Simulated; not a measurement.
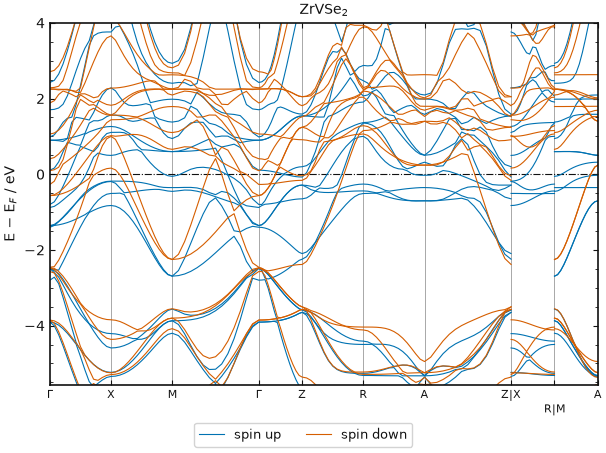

Band structure. Energies are counted from the Fermi level.

### Which Bravais lattice do the labels of the path belong to?

A primitive tetragonal lattice: the path Γ–X–M–Γ–Z–R–A–Z|X–R|M–A runs through the special points of its Brillouin zone.

This input was run:

```
crystal:
  lattice:
    - [3.835623694, 0.0, 0.0]
    - [0.0, 3.835623694, 0.0]
    - [0.0, 0.0, 5.403859853]
  atoms:
    - { symbol: Zr, position: [0.0, 0.0, 0.5], spin: -0.2 }
    - { symbol: V, position: [0.5, 0.5, 0.0], spin: 2.8 }
    - { symbol: Se, position: [0.5, 0.5, 0.5] }
    - { symbol: Se, position: [0.0, 0.0, 0.0] }
basis:
  ecutwfc: 420
kpoints:
  mp_grid: { grid: [12, 12, 10] }
  band_path:
    path:
      - [[0.0, 0.0, 0.0], [0.0, 0.5, 0.0], [0.5, 0.5, 0.0], [0.0, 0.0, 0.0], [0.0, 0.0, 0.5], [0.0, 0.5, 0.5], [0.5, 0.5, 0.5], [0.0, 0.0, 0.5]]
      - [[0.0, 0.5, 0.0], [0.0, 0.5, 0.5]]
      - [[0.5, 0.5, 0.0], [0.5, 0.5, 0.5]]
    npoints: 14
hamiltonian:
  xc: pbe
scf:
  occupations: { method: gaussian, width: 0.1 }
  n_extra_bands: 10
output:
  forces: true
  stress: true
  eigenvalues: true
  populations: true
  dos: { projected: true, de: 0.02, nscf_kmesh: { grid: [15, 15, 12] } }
  bader: true
  write_density: true
  write_potential: true
  elf: true
  volumetric_format: npy
magnetization:
  spin_polarized: true
checkpoint:
  read: start.run
  write: ck
  compress: false
  write_wavefunctions: false
  write_every: 100000
```

Command:
```bash
dft run input.yaml --threads 1 --pin off --max-ram 2560MiB --backend cpu --events-out ev --progress --plain --runs-dir out
```

### Is there a gap at the Fermi level?

A metal: bands cross the Fermi level along this path.

### Which levels at R lie nearest to the Fermi level?

At R the nearest levels lie 0.26 eV below and 1.00 eV above the Fermi level.

The structure is an invented one, so it need not be a known or stable phase.

Timing: the calculation behind this (4 atoms in its input, 2 SCF iterations) needed 68 s on one thread of AMD EPYC 9R45 (Zen 5), with a peak memory of 0.96 GiB. The host was shared with other jobs. The program was a development build.
